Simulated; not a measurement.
# A MgS/LiCl heterostructure: alignment and tunnelling, part 5 of 5

Is the second crystal in MgS/LiCl a barrier for electrons, for holes, or both? The lead is MgS rock salt(001) and the layer set into it LiCl rock salt(001), on a common net of side 3.698 Å (+0.0 % and +1.6 % against typed lattice constants near PBE's). Layer spacings come from each crystal relaxed along the normal on that net, and the joins take the mean spacing. The first steps treat the bulk crystals alone. r2SCAN has lattice constants of its own, so the true strain differs.

r2SCAN DFT, plane waves, PAW files (the session's first sound run).

So far. Step 12 (Aligning the bands): The valence offset is -2.71 eV. Inside the windows the averaged potential varies by 0.0094 eV at most, within the program's limit of 0.03 eV. By hand: the valence edge lies +3.282 eV from the mean potential in the first crystal and -0.817 eV in the second, and the means differ by +1.393 eV across the join, so the offset is (-0.817) − (+3.282) + (+1.393) = -2.707 eV. Step 14 (Relaxation): The largest force component on a free atom ends at 0.030 eV/Å.

The structure was built from a prototype and need not be the compound's stable phase.

**15. T(E) with relaxed joins, stack MgS 7 / LiCl 5, barrier thickness 12.61 Å**

This step: r2SCAN DFT, plane waves, PAW files; ballistic transmission by layer matching, the first crystal as both leads.

T(E) again on the relaxed positions.

input.yaml reads:

```yaml
crystal:
  lattice:
    - [3.698, 0.0, 0.0]
    - [0.0, 3.698, 0.0]
    - [0.0, 0.0, 30.7280700994]
  atoms:
    - { symbol: S, position: [0.0, 0.0, -0.0003782399] }
    - { symbol: Mg, position: [0.5, 0.5, 0.0012789197] }
    - { symbol: S, position: [0.5, 0.5, 0.0843915136] }
    - { symbol: Mg, position: [0.0, 0.0, 0.0843915136] }
    - { symbol: S, position: [0.0, 0.0, 0.1687830271] }
    - { symbol: Mg, position: [0.5, 0.5, 0.1687830271] }
    - { symbol: S, position: [0.5, 0.5, 0.2531745407] }
    - { symbol: Mg, position: [0.0, 0.0, 0.2531745407] }
    - { symbol: S, position: [0.0, 0.0, 0.3375660543] }
    - { symbol: Mg, position: [0.5, 0.5, 0.3375660543] }
    - { symbol: S, position: [0.5, 0.5, 0.4219575678] }
    - { symbol: Mg, position: [0.0, 0.0, 0.4219575678] }
    - { symbol: S, position: [0.0, 0.0, 0.5067273213] }
    - { symbol: Mg, position: [0.5, 0.5, 0.5050701617] }
    - { symbol: Cl, position: [0.5, 0.5, 0.5901771991] }
    - { symbol: Li, position: [0.0, 0.0, 0.5878069499] }
    - { symbol: Cl, position: [0.0, 0.0, 0.6714731234] }
    - { symbol: Li, position: [0.5, 0.5, 0.6718880616] }
    - { symbol: Cl, position: [0.5, 0.5, 0.7531745407] }
    - { symbol: Li, position: [0.0, 0.0, 0.7531745407] }
    - { symbol: Cl, position: [0.0, 0.0, 0.834875958] }
    - { symbol: Li, position: [0.5, 0.5, 0.8344610198] }
    - { symbol: Cl, position: [0.5, 0.5, 0.9161718823] }
    - { symbol: Li, position: [0.0, 0.0, 0.9185421315] }
kpoints:
  mp_grid: { grid: [8, 8, 1] }
scf:
  occupations: { method: fixed }
  max_iter: 120
hamiltonian:
  xc: r2scan
output:
  eigenvalues: true
  dos: null
  transmission:
    leads: [[6, 8]]
    kpoints: [[0.0, 0.0]]
    e_range: [-1.5, 5.4]
    de: 0.09
  write_potential: true
  write_density: true
  volumetric_format: npy
checkpoint:
  write: relaxed.run
  compress: false
  write_wavefunctions: false
```

The run is started by

```console
dft run input.yaml --threads 4 --pin off --max-ram 10240MiB --backend cpu --events-out ev --progress --plain --runs-dir out
```

Numbers of over 12 decimals in the logs are rounded to 6 here.

The program printed:

```text
[...]
Crystal: 24 atoms, lattice volume = 420.213 Å³
Basis set: ecut = 500 eV, 10705 PW (Γ), exchange–correlation on 108×108×900 points (64 copies of the dense FFT grid, shifted against one another)
Bands: 105, of which v1, the nominal top of the filled ones, is band 81 counted from 1 (80 counted from 0)
Symmetry: 16 space group operations
[...]
k-points: 15 of 64
[...]
SCF iter   1: F=—  HF=-26312.380923 eV  |F-HF|=—  |Δ(HF+E_count)|=         —  Δρ=5.93e-3  dr2=8.31e-2  dr2_τ=6.02e-2  ethr=1.77e-3  ⟨swp⟩=4.4  Hψ=5037  notcnv=0  defer=294
[...]
SCF iter   7: F=-26312.790489 eV  HF=-26312.790489 eV  |F-HF|=2.19e-9  |Δ(HF+E_count)|=   4.01e-9  Δρ=2.54e-6  dr2=3.53e-8  dr2_τ=1.40e-9  ethr=6.17e-11  ⟨swp⟩=19.3  Hψ=10189  notcnv=0
SCF 1 converged in 7 iterations: F = -26312.790489 eV  dr2 = 3.53e-8
[...]
transmission: 12 of 45 steps passed
transmission: 20 of 45 steps passed
[...]
transmission: 45 of 45 steps passed
SCF converged after 7 iterations
Free energy (F): -26312.790489 eV
[...]
Internal energy: -26312.790489 eV  (E = F + TS)
E sigma→0 (E₀):  -26312.790489 eV
Fermi energy:    4.845877 eV
[...]
--- Band table (eV; the first three rows and the last of 15) ---
  k-point 0: bands = [... 77 lower, 4.6551, 4.6811, 4.8459, 4.8459, 8.4875, 8.9538, 9.4465, 9.7674, ... 20 higher]
  k-point 1: bands = [... 77 lower, 4.6313, 4.6545, 4.7201, 4.8270, 8.8950, 9.3272, 9.8743, 10.1846, ... 20 higher]
  k-point 2: bands = [... 77 lower, 4.4320, 4.4747, 4.6290, 4.7478, 9.5481, 9.9133, 10.3648, 10.6154, ... 20 higher]
  k-point 14: bands = [... 77 lower, 3.1256, 3.1256, 3.3620, 3.4022, 8.4933, 8.6602, 8.9041, 9.4010, ... 20 higher]
--- Transmission ---
  basis      : 145 plane waves across, 45 finite elements along
  points     : 1, as listed
[...]
channels       : 0.000000e0 a spin
[...]
slowest decay  : 0.2712 /Å at (0.0000, 0.0000)
  junction   : crystal 0 to crystal 0, 8.38 to 36.51 Å
    transmission   : 0.000000e0 a spin
[...]
```

Run time: 27 s. Hardware: 4 threads of Arm Neoverse V2, shared host; peak memory 2.3 GiB; 1.8 min of CPU time.

This step gave:

```
gap on the k-mesh                : 3.642 eV
potential step in the lower lead : 2 meV
```

One spin. Table of transmission, mean over the listed wavevectors by energy, zero at the highest filled level on the SCF mesh:

```csv
energy (eV),"transmission, mean over the listed wavevectors"
-1.500,4.5e-4
-0.960,8.8e-5
-0.510,3.0e-5
0.030,3.2e-8
0.480,0
1.020,0
1.470,0
2.010,0
2.460,0
3.000,0
3.540,7.1e-8
3.990,5.5e-6
4.530,0.00133
4.980,0.0784
```

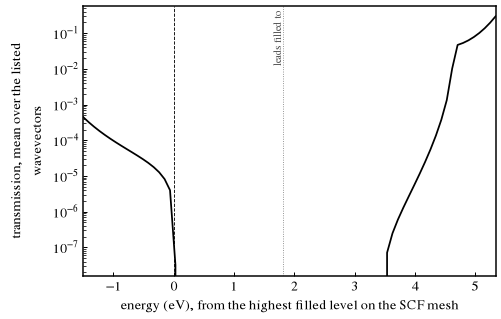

Transmission, mean over the listed wavevectors, plotted against energy.

At the listed wavevectors the lead's channels close after +0.03 eV and open again at +3.54 eV (grid energies). At +3.74 eV, 0.2 eV over the upper of these grid energies, the mean transmission is 7.6e-7, and at -0.17 eV it is 9.2e-6. In the worse lead the potential repeats within 2 meV, which the program lets pass.

**16. Band offsets on the relaxed joins**

This step: Band offsets by the line-up of averaged potentials, r2SCAN DFT, plane waves, PAW files.

The spacings at the joins set the interface dipole, so the alignment is repeated on the relaxed stack.

align.yaml reads:

```yaml
offset:
  left: { bulk: { run: MgS.run }, window: [5.815, 11.002], period: 2.5932 }
  right: { bulk: { run: LiCl.run }, window: [21.689, 25.894], period: 2.5152 }
  interface: { run: relaxed.run, axis: 3 }
```

The run is started by

```console
dft align-bands align.yaml -- --threads 4 --pin off
```

The program printed:

```text
valence offset -2.046 eV, conduction offset +1.621 eV (right less left)
[...]
line-up +2.0535 eV
  of the cell's run: the potential's macroscopic average varies by 0.0510 eV from 21.689 to 25.894 Å, more than 0.03 eV: the crystal is too thin there to have an interior, or the window reaches out of it, or the period is not the layers'
```

It took 0.07 s on 4 threads.

Numbers from this step:

```
valence-band offset                            : -2.046 eV
conduction-band offset                         : 1.621 eV
line-up of the mean potentials                 : 2.053 eV
climb of the potential across the left window  : -8.03e-6 eV
climb of the potential across the right window : 0.04574 eV
```

The valence offset is -2.05 eV. The program warns that the averaged potential varies by up to 0.051 eV inside a window, over its limit of 0.03 eV, so these middles are not quite bulk-like. By hand: the valence edge lies +3.282 eV from the mean potential in the first crystal and -0.817 eV in the second, and the means differ by +2.053 eV across the join, so the offset is (-0.817) − (+3.282) + (+2.053) = -2.046 eV.

**17. A repeat with changed settings**

This step: r2SCAN DFT, plane waves, PAW files; ballistic transmission by layer matching, the first crystal as both leads; changed: output.transmission.leads = [[0, 8], [1, 15]].

System of this step: MgS (7) / LiCl (1). The cell holds 16 atoms: 7 S, 7 Mg, 1 Cl and 1 Li. Cell: a = 3.698 Å, b = 3.698 Å, c = 20.667 Å, α = 90.0°, β = 90.0°, γ = 90.0°. Regions: 0: MgS, 14 atoms (7 S and 7 Mg); 1: LiCl, 2 atoms (1 Cl and 1 Li). The structure's axis is c.

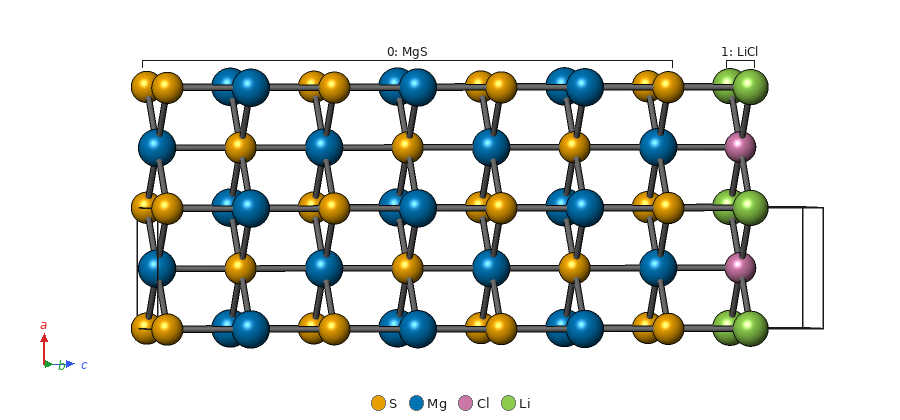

The cell of this step (sulfur orange, magnesium blue, chlorine pink, lithium green). 2×1×1 cells are drawn. Some periodic images of atoms are drawn too.

This run repeats an earlier one, its twin (the barrier run, MgS 7 / LiCl 1), with one setting changed (output.transmission.leads; files written aside). The setting was drawn as a possible misstep, on purpose. Where the input is shown as a difference, that is against the step before, not the twin.

input.yaml reads:

```yaml
crystal:
  lattice:
    - [3.698, 0.0, 0.0]
    - [0.0, 3.698, 0.0]
    - [0.0, 0.0, 20.6674687496]
  atoms:
    - { symbol: S, position: [0.0, 0.0, 0.0] }
    - { symbol: Mg, position: [0.5, 0.5, 0.0] }
    - { symbol: S, position: [0.5, 0.5, 0.1254719858] }
    - { symbol: Mg, position: [0.0, 0.0, 0.1254719858] }
    - { symbol: S, position: [0.0, 0.0, 0.2509439715] }
    - { symbol: Mg, position: [0.5, 0.5, 0.2509439715] }
    - { symbol: S, position: [0.5, 0.5, 0.3764159573] }
    - { symbol: Mg, position: [0.0, 0.0, 0.3764159573] }
    - { symbol: S, position: [0.0, 0.0, 0.501887943] }
    - { symbol: Mg, position: [0.5, 0.5, 0.501887943] }
    - { symbol: S, position: [0.5, 0.5, 0.6273599288] }
    - { symbol: Mg, position: [0.0, 0.0, 0.6273599288] }
    - { symbol: S, position: [0.0, 0.0, 0.7528319145] }
    - { symbol: Mg, position: [0.5, 0.5, 0.7528319145] }
    - { symbol: Cl, position: [0.5, 0.5, 0.8764159573] }
    - { symbol: Li, position: [0.0, 0.0, 0.8764159573] }
kpoints:
  mp_grid: { grid: [8, 8, 1] }
scf:
  occupations: { method: fixed }
  max_iter: 120
hamiltonian:
  xc: r2scan
output:
  eigenvalues: true
  transmission:
    leads: [[0, 8], [1, 15]]
    kpoints: [[0.0, 0.0]]
    e_range: [-1.5, 5.4]
    de: 0.09
  write_potential: true
  write_density: true
  volumetric_format: npy
```

The run is started by

```console
dft run input.yaml --threads 4 --pin off --max-ram 10240MiB --backend cpu --events-out ev --progress --plain --runs-dir out
```

The program printed:

```text
Error: inconsistent input (output.transmission.leads, crystal): the sites of the lead [15, 1] differ in their species, or no multiple of their step up to half the cell repeats the moments and Hubbard potentials there.
List the leads and leave barriers out. Name each by two sites of one ion a step apart, counted from 0. A search, which can't tell a lead from a barrier or a film with its gap, finds:
  [4, 6]  S1Mg1, period 2.5932 Å from a height of 5.78 Å
```

Wall time 0.09 s (4 threads); peak memory 0.099 GiB.

The program refused the input before any cycle.

The program's message: “Error: inconsistent input (output.transmission.leads, crystal): the sites of the lead [15, 1] differ in their species, or no multiple of their step up to half the cell repeats the moments and Hubbard …”

The change that led to it: output.transmission.leads = [[0, 8], [1, 15]].

**18. Outcome**

| Quantity | Value |
| --- | --- |
| valence-band offset (barrier less lead) | -2.71 eV |
| conduction-band offset (barrier less lead) | 0.960 eV |
| valence-band offset, relaxed joins | -2.05 eV |
| conduction-band offset, relaxed joins | 1.62 eV |

What this shows: On joins as laid the valence offset is -2.71 eV and the conduction offset +0.96 eV. The second crystal's gap straddles the lead's (type I), so it is a barrier for electrons and for holes. Relaxing the joins moves the cell's gap from 3.60 to 3.64 eV. The offsets join the lowest edges, whatever their valley, so carriers of one wavevector can meet a higher barrier. On relaxed joins the offsets are -2.05 and +1.62 eV, of the same type. r2SCAN still narrows gaps, if less than LDA and GGA do, and that error enters the offsets. The transmission is the mean over the listed wavevectors alone, without spin-orbit coupling.

[Logs are printed without paths, hosts, clocks, repeated set-up lines and the standing remarks that a program may print on its own settings, such as how far it seeks lower states.]

[Hosts, paths, dates, database ids (printed as entryN), source tags and the programs' standing remarks are cut or masked in the printed files.]
